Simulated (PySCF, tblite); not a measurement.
# C5H15NOSi2: geometry, infrared bands and NMR shifts, part 2 of 2

tblite 0.8.0 and PySCF 2.14.0. Atoms count from 0. Earlier steps stand in the parts before.

## 4. Nuclear shieldings: PBE0/pcSseg-1

What the job is given:

```
{"job": {"kind": "nmr", "xc": "PBE0", "basis": "pcSseg-1"}, "charge": 0, "multiplicity": 1}
C      1.246159    -2.333395    -0.810079
Si     1.006153    -0.469412    -1.033827
O      2.208735     0.375522    -0.335466
Si     3.188699     0.849941     0.855269
N     -0.452056     0.009202    -0.278175
C     -0.704867     1.375298     0.159927
C     -2.217695     1.468288     0.370388
C     -2.615895     0.016789     0.624083
C     -1.699626    -0.724689    -0.343023
H      1.142890    -2.635675     0.228109
H      2.237028    -2.626680    -1.140504
H      0.527258    -2.896572    -1.395652
H      1.151659    -0.063634    -2.441811
H      3.586619     2.206746     0.484868
H      2.471972     0.832474     2.132357
H      4.320566    -0.075966     0.890265
H     -0.163405     1.556434     1.095176
H     -0.347755     2.102663    -0.573735
H     -2.702409     1.828743    -0.538085
H     -2.481228     2.131919     1.191666
H     -2.379673    -0.265249     1.650589
H     -3.670574    -0.175640     0.435932
H     -2.124375    -0.699391    -1.357480
H     -1.539916    -1.767950    -0.069027
```

Level: GIAO PBE0/pcSseg-1 NMR shielding, non-relativistic, gas phase.

Output:

```text
coarse grid: 20128 points
cycle   1  E = -907.7269971328  dE =  1.024e+00  |g| = 8.577e-01  |ddm| = 4.367e+00
cycle   2  E = -907.5401242440  dE =  1.869e-01  |g| = 1.306e+00  |ddm| = 1.807e+00
cycle   3  E = -907.8663975953  dE = -3.263e-01  |g| = 1.314e-01  |ddm| = 1.245e+00
cycle   4  E = -907.8693710739  dE = -2.973e-03  |g| = 5.274e-02  |ddm| = 1.354e-01
cycle   5  E = -907.8699985594  dE = -6.275e-04  |g| = 1.112e-02  |ddm| = 5.305e-02
cycle   6  E = -907.8700186501  dE = -2.009e-05  |g| = 4.849e-03  |ddm| = 1.581e-02
cycle   7  E = -907.8700237273  dE = -5.077e-06  |g| = 4.892e-04  |ddm| = 4.994e-03
final grid: 182672 points
cycle   8  E = -907.9318551191  dE = -3.912e-05  |g| = 1.141e-02  |ddm| = 3.283e-02
cycle   9  E = -907.9318281485  dE =  2.697e-05  |g| = 1.629e-02  |ddm| = 2.258e-02
cycle  10  E = -907.9318834858  dE = -5.534e-05  |g| = 1.539e-03  |ddm| = 1.339e-02
cycle  11  E = -907.9318839467  dE = -4.609e-07  |g| = 2.697e-04  |ddm| = 1.272e-03
cycle  12  E = -907.9318839605  dE = -1.382e-08  |g| = 5.464e-05  |ddm| = 2.576e-04
cycle  13  E = -907.9318839611  dE = -5.625e-10  |g| = 2.070e-05  |ddm| = 9.268e-05
converged SCF energy = -907.9318839611

GIAO shielding tensors (ppm)
atom      isotropic    diamagn.    paramagn.     s11        s22        s33       span
  0 C      186.615     256.857     -70.242    180.858    183.879    195.109     14.251
  1 Si     373.545     883.119    -509.574    338.106    379.344    403.183     65.076
  2 O      305.818     401.120     -95.302    248.302    315.604    353.547    105.245
  3 Si     396.323     880.622    -484.300    358.654    362.837    467.477    108.823
  4 N      219.702     331.954    -112.252    151.780    217.112    290.214    138.435
  5 C      137.961     244.200    -106.239    108.455    135.754    169.674     61.218
  6 C      156.857     252.192     -95.336    133.233    166.222    171.115     37.882
  7 C      155.760     250.638     -94.878    135.160    163.174    168.945     33.785
  8 C      137.714     243.115    -105.401    110.047    138.020    165.075     55.028
  9 H       31.530      34.023      -2.492     27.820     29.725     37.046      9.226
 10 H       31.521      29.697       1.824     27.040     28.857     38.666     11.626
 11 H       31.570      31.783      -0.213     26.835     30.046     37.830     10.995
 12 H       26.493      30.891      -4.399     23.268     24.294     31.916      8.649
 13 H       26.579      29.184      -2.605     23.020     24.642     32.075      9.054
 14 H       26.505      31.344      -4.839     22.707     25.793     31.014      8.307
 15 H       26.546      28.872      -2.325     22.715     24.880     32.044      9.329
 16 H       28.301      33.441      -5.140     21.663     28.272     34.968     13.305
 17 H       28.428      31.788      -3.360     23.334     28.094     33.855     10.521
 18 H       29.943      30.938      -0.995     24.953     27.725     37.152     12.199
 19 H       29.731      30.078      -0.347     25.294     26.798     37.103     11.809
 20 H       29.939      31.780      -1.841     25.592     27.525     36.701     11.109
 21 H       29.914      29.343       0.571     25.368     26.834     37.538     12.170
 22 H       28.792      30.706      -1.914     22.984     27.126     36.266     13.283
 23 H       28.567      32.101      -3.533     22.730     29.207     33.765     11.035
```

Wall time 79 s (1 thread of Arm Neoverse V1, shared host); peak memory 1.1 GiB.

Shifts follow as δ = σ(reference) − σ, with reference shieldings (ppm) from runs at the same level and on the same kind of geometry: ¹H TMS 31.72, ¹³C TMS 186.9, ²⁹Si TMS 349.2, ¹⁵N NH3 267.7, ¹⁷O H2O 336.1. The references are single molecules in the gas phase, so shifts against H2O, NH3, PH3, H3PO4 or CFCl3 are not on the usual liquid scales and can be off by tens of ppm. Atoms listed in one row are averaged.

```tsv
atoms	environment	σ (ppm)	δ (ppm)	δ scaled to CDCl3
C5, C8	sp3 CH2 bonded to N	137.8	49.1	46.0
C6, C7	sp3 CH2 in a ring	156.3	30.6	28.0
C0	methyl carbon bonded to Si	186.6	0.3	-1.6
H12	hydrogen on a silicon bonded to C, N, O	26.49	5.22	–
H13, H14, H15	hydrogen on a silicon bonded to O	26.54	5.17	–
H17, H23	hydrogen on an sp3 CH2 bonded to N	28.50	3.22	3.14
H16, H22	hydrogen on an sp3 CH2 bonded to N	28.55	3.17	3.09
H19, H21	hydrogen on an sp3 CH2 in a ring	29.82	1.89	1.89
H18, H20	hydrogen on an sp3 CH2 in a ring	29.94	1.78	1.78
H9, H10, H11	hydrogen on a methyl carbon bonded to Si	31.54	0.18	0.27
Si1	silicon bonded to C, N, O, H	373.5	-24.4	–
Si3	silicon bonded to O, 3 H	396.3	-47.2	–
O2	oxygen bonded to 2 Si	305.8	30.3	–
N4	nitrogen bonded to 2 C, Si, in a 5-membered ring	219.7	48.0	–
```

The scaled column applies a straight-line fit of computed shieldings to shifts measured in CDCl3 (root-mean-square error 0.16 ppm for H, 1.9 ppm for C).

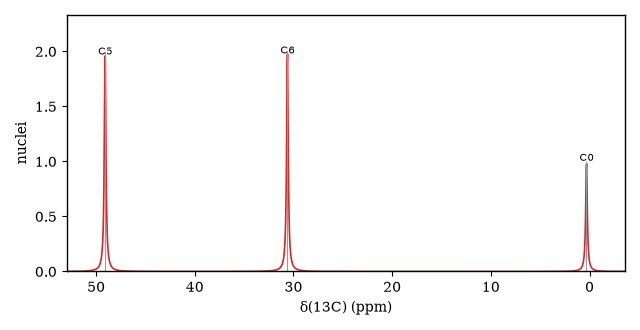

¹³C lines at the computed shifts, without couplings. Lines are broadened to a width of 0.20 ppm (Lorentzian).

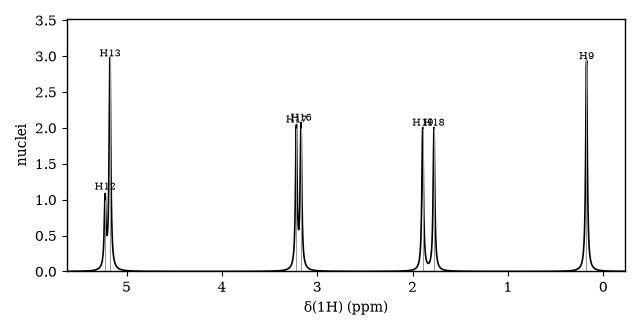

¹H lines at the computed shifts, without couplings. Lines are broadened to a width of 0.02 ppm (Lorentzian).

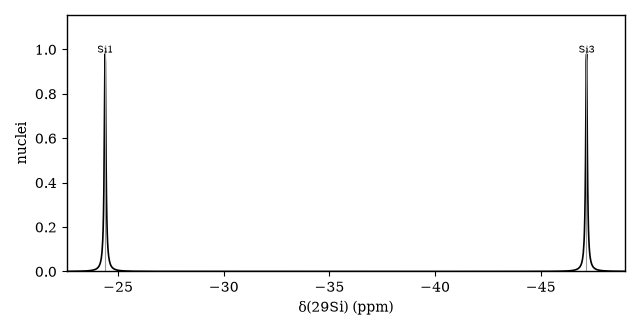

²⁹Si lines at the computed shifts, without couplings. Lines are broadened to a width of 0.09 ppm (Lorentzian).

Charges from the same density, by scheme (e):

```tsv
atoms	Mulliken	IAO	Hirshfeld	ESP fit
C0	-0.67	-0.75	-0.22	-0.76
Si1	1.12	1.25	0.44	0.88
O2	-0.73	-0.89	-0.30	-0.50
Si3	0.72	0.89	0.39	0.56
N4	-0.85	-0.55	-0.19	-0.36
C5, C8	0.05	-0.15	-0.03	0.01
C6, C7	-0.25	-0.26	-0.07	-0.09
```

ESP fit charges:

C0 -0.76; Si1 0.88; O2 -0.50; Si3 0.56; N4 -0.36; C5 0.07; C6 -0.11; C7 -0.07; C8 -0.05; H9 0.18; H10 0.19; H11 0.17; H12 -0.21; H13 -0.12; H14 -0.13; H15 -0.11; H16 0.03; H17 0.02; H18 0.06; H19 0.05; H20 0.06; H21 0.04; H22 0.05; H23 0.06

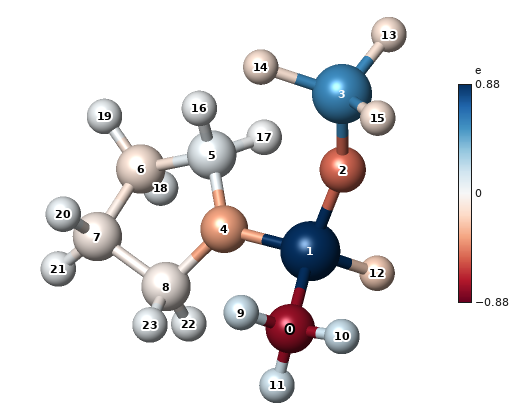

ESP fit charges, as colours on the atoms.

Mayer bond orders: C0–Si1 0.92, Si1–O2 0.91, O2–Si3 0.94, Si1–N4 0.97, N4–C5 0.92, C5–C6 1.03, C6–C7 1.04, C7–C8 1.02, C8–N4 0.94.

Ring of atoms N4, C5, C6, C7, C8: NICS(0) -7.3, NICS(1) -3.4, NICS(1)zz -4.6 ppm (means of both faces).

The fields below are evaluated on a grid from the run's orbitals.

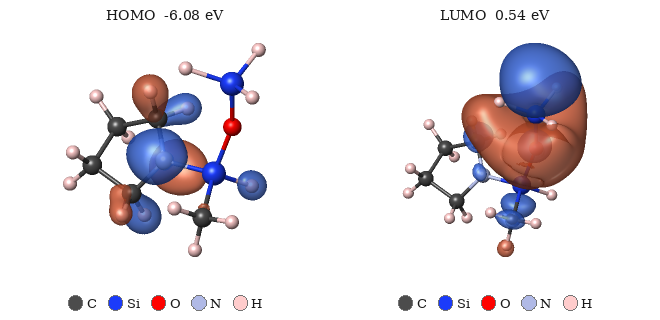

Frontier orbitals at PBE0/pcSseg-1; each surface holds 70 % of the orbital's density, blue and red mark the sign.

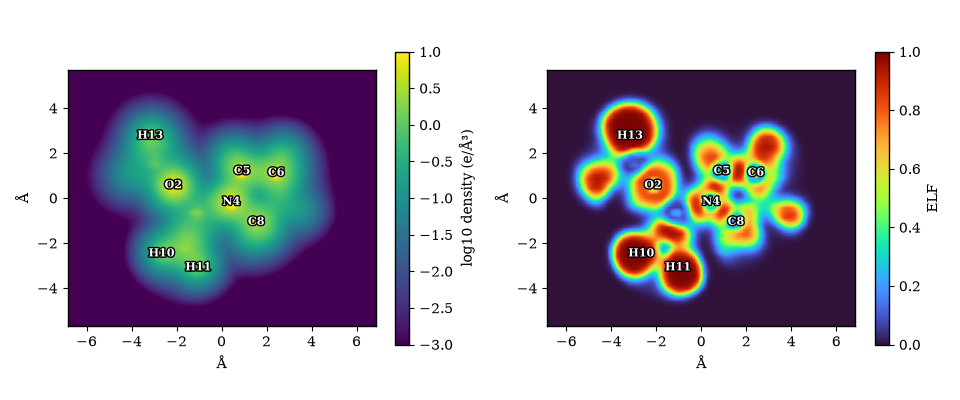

Density (left) and ELF (right) in a plane through or near 8 of the atoms.

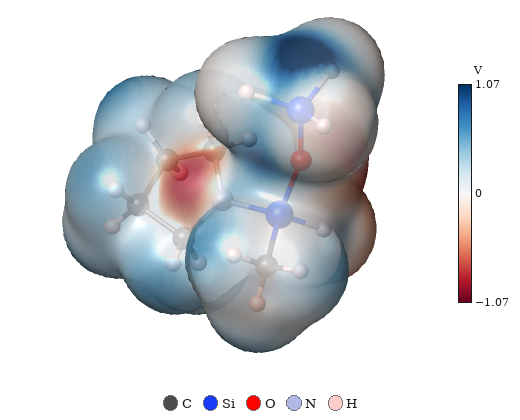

Electrostatic potential on the surface of density 0.002 e/bohr³; red is low, blue high. It runs from -0.76 V near O2 to 1.07 V near H15.

## 5. Summary of results

What follows sums up all 2 parts.

| quantity | value |
| --- | --- |
| strongest single infrared mode (GFN2-xTB) | 1093 cm⁻¹, 664 km/mol |
| zero-point energy (GFN2-xTB) | 119.7 kcal/mol |
| ¹³C shifts against TMS (PBE0/pcSseg-1, means over atoms taken as alike) | 49.1, 30.6, 0.3 ppm |
| ¹H shifts against TMS (PBE0/pcSseg-1, means over atoms taken as alike) | 5.22, 5.17, 3.22, 3.17, 1.89, 1.78, 0.18 ppm |
| ²⁹Si shifts against TMS (PBE0/pcSseg-1) | -24.4, -47.2 ppm |
| ¹⁷O shifts against H2O (PBE0/pcSseg-1) | 30.3 ppm |
| ¹⁵N shifts against NH3 (PBE0/pcSseg-1) | 48.0 ppm |
| surface potential, least and greatest | -0.76 V and 1.07 V |

The optimisation took 231 steps and gained 0.306 eV; among the close pairs (by a distance rule), C0–Si1 changed most, from 1.851 to 1.893 Å. The lowest mode is imaginary (34i cm⁻¹), so the xTB geometry is not a minimum. The strongest single mode, at 1093 cm⁻¹, moves mainly O2. GFN2-xTB is a fitted tight-binding method: band positions and strengths are rough. Its intensities can rank the bands wrongly. At PBE0/pcSseg-1: The widest tensor belongs to N4: span 138 ppm, with a paramagnetic part of -112 ppm.
